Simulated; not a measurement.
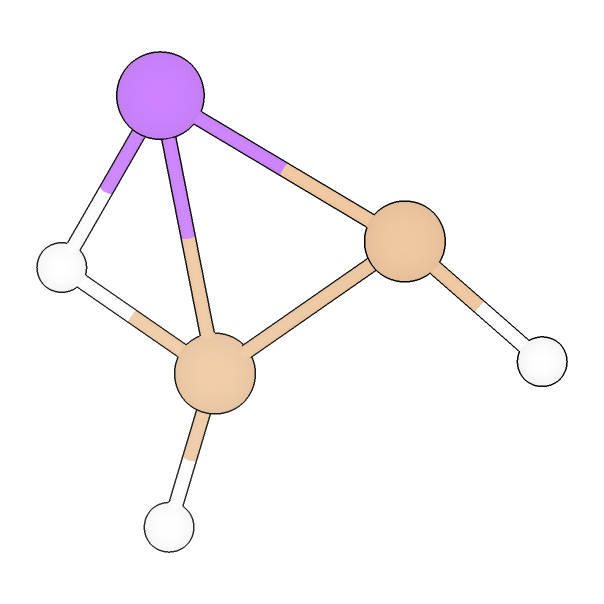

Simulated data, not a measurement (program: the program).

The picture shows a molecular structure as a ball-and-stick model. Colours: lithium purple, silicon light orange, hydrogen white.

Describe the molecule.

Formula H3LiSi2. This geometry has Cs symmetry. All atoms lie on one plane.

Run time: the PBE0-D4/def2-TZVP relaxation behind this (6 atoms in its input) needed 2.1 min (wall time) on 2 threads of Intel Xeon Platinum 8259CL. The host was shared, so the time is rough. The program was a development build.
